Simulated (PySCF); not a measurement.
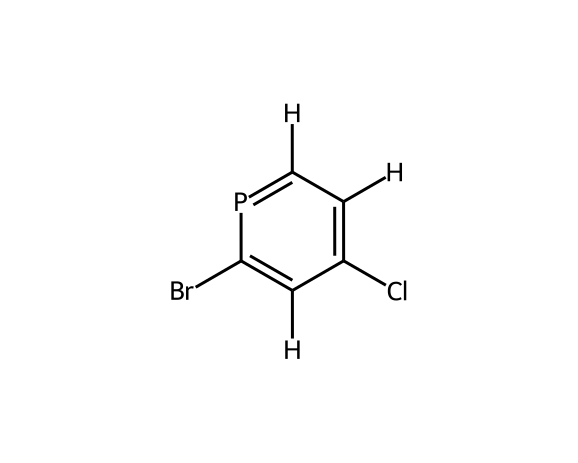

The computed structure is the end point of a GFN2-xTB optimisation. No frequency run is at hand to confirm it as a minimum. Method: B3LYP/def2-SVPD, gas phase (PySCF 2.14.0). Excitations: vertical, linear response.

Computed properties:

The species is C₅H₃BrClP (`Clc1ccpc(Br)c1`).
- dipole moment: 1.56 D
- HOMO energy (Kohn–Sham orbital): −6.98 eV
- LUMO energy (Kohn–Sham orbital): −2.25 eV
- HOMO–LUMO gap: 4.73 eV
- mean static polarisability: 121.5 bohr³
- lowest vertical singlet excitation: 4.28 eV
- its oscillator strength: 0.021
- brightest of the 8 lowest singlets: 5.24 eV
- its oscillator strength: 0.31

The geometry is semi-empirical. Around Br, P such bond lengths and angles can be off by a tenth of an ångström or more and by several degrees, and values that hang on the shape move with them.

The TDDFT B3LYP/def2-SVPD run behind this (11 atoms in its input) took 48 s on one thread (processor not recorded).
